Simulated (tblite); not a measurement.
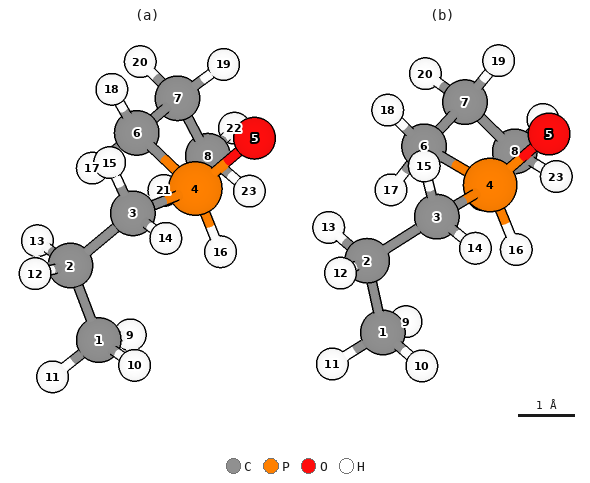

The structure of C$_{6}$H$_{15}$OP before (left) and after (right) a relaxation, at one scale.

Style: ball-and-stick. Shown from a free direction.

These are results of tblite 0.8.0, GFN2-xTB geometry optimisation, gas phase, not measurements. 

> What changed between the two?

The energy falls by 7.57 kcal/mol in 132 geometry steps. H18 moves most after the best rigid fit: 0.55 Å. By element the largest moves are H 0.55 Å, C 0.32 Å, O 0.25 Å, P 0.07 Å. Near-neighbour distances that change, for instance: P4–O5 1.529 → 1.466 Å, P4–C6 1.821 → 1.835 Å, C2–H13 1.079 → 1.092 Å, P4–H16 1.406 → 1.394 Å. Among the angles between lasting bonds that change: C3–P4–H16 110.8° → 104.5°, O5–P4–C6 108.0° → 114.0°, C6–P4–H16 111.0° → 105.5°. The run took 0.92 s on 1 thread of AMD EPYC 9R45 96-Core Processor, on a shared host.
